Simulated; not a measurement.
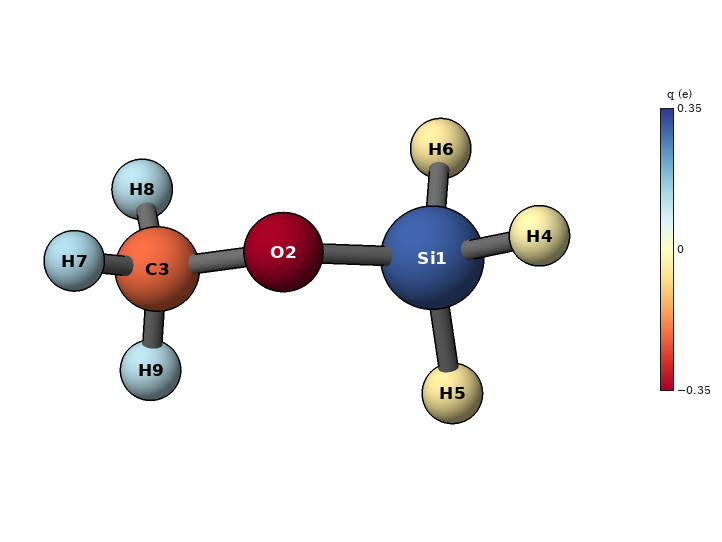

Atoms are coloured by their Mulliken charges. Computed geometry: PBE0-D4/def2-TZVP optimisation. Method: RKS PBE0-D4/def2-TZVP.

List the Mulliken charges.

```
atom  value (e)
 Si1       0.30
  O2      −0.35
  C3      −0.21
  H4      −0.03
  H5      −0.04
  H6      −0.04
  H7       0.13
  H8       0.12
  H9       0.12
```

Mulliken values depend strongly on the basis set and can even reverse the polarity of a bond.

The PBE0-D4/def2-TZVP relaxation behind this (9 atoms in its input) took 5.5 s of wall time on 4 threads (processor not recorded). The program was a development build.
